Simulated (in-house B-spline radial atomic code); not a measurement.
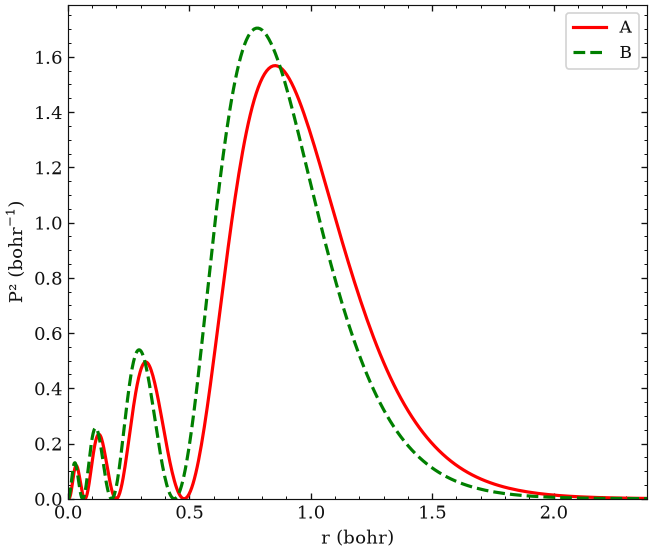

Po⁹⁺ (Z = 84, 75 electrons) in the configuration [Xe] 4f14 5d7 (open shells shared over both j by 2j + 1). All numbers are computed, not measured: Dirac-Coulomb PBEsol, spherical fractional occupations, Fermi nucleus, basis-set limit (an in-house B-spline radial code).

The plot shows the radial probability densities P² (large components) of 5p1/2 and 5p3/2.

Question: Which curve belongs to which orbital?

Answer: A is 5p3/2; B is 5p1/2. 5p1/2: outer maximum at 0.781 bohr, ⟨r⟩ = 0.841 bohr, 3 nodes, eigenvalue −258.1 eV; 5p3/2: outer maximum at 0.852 bohr, ⟨r⟩ = 0.918 bohr, 3 nodes, eigenvalue −229.3 eV.

Time and hardware: the run behind this took 1.8 s of wall time on one thread (processor not recorded).
